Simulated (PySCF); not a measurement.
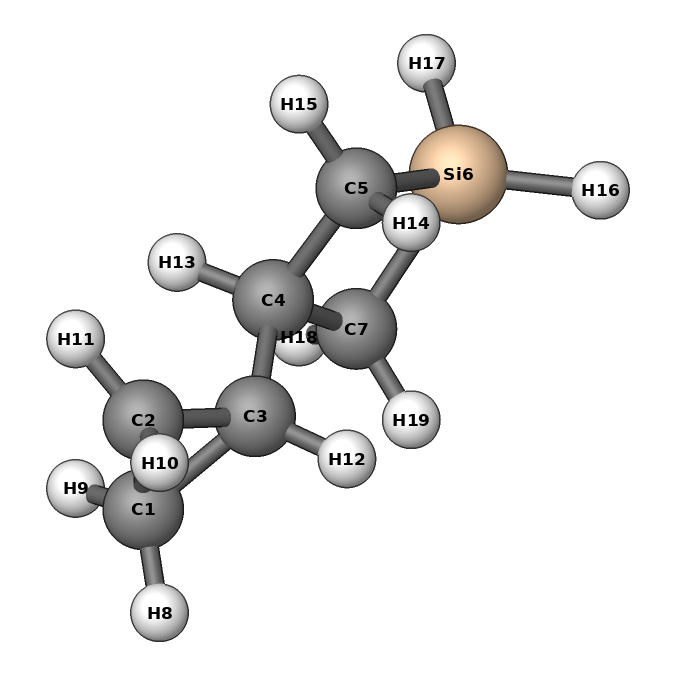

The geometry was computed by an optimisation with GFN2-xTB. No frequency run is at hand to confirm it as a minimum. Level of theory: GIAO PBE0/pcSseg-1 NMR shielding, non-relativistic, gas phase (PySCF 2.14.0). Principal shieldings σ11 ≤ σ22 ≤ σ33, span Ω = σ33 − σ11, skew κ = 3(σiso − σ22)/Ω.

Which C atom has the most anisotropic shielding?

Answer. C3, with a span of 80 ppm.

Give the shielding tensors of the C atoms.

| atom | σ11 | σ22 | σ33 | σiso | Ω | κ |
| --- | --- | --- | --- | --- | --- | --- |
| C1, C2 | 150.7 | 176.7 | 214.3 | 180.5 | 63.6 | 0.18 |
| C3 | 129.6 | 143.8 | 209.2 | 160.9 | 79.6 | 0.64 |
| C4 | 134.2 | 140.0 | 160.3 | 144.8 | 26.1 | 0.55 |
| C5, C7 | 148.3 | 157.4 | 202.5 | 169.4 | 54.2 | 0.66 |

Shieldings and span in ppm.

The geometry is semi-empirical. Around Si such bond lengths and angles can be off by a tenth of an ångström or more and by several degrees, and values that hang on the shape move with them.

Run time: the PBE0/pcSseg-1 NMR shielding run behind this (19 atoms in its input) took 34 s (wall time) on one thread of Arm Neoverse V1, with a peak memory of 0.85 GiB. The host was shared with other jobs, which can slow a run.
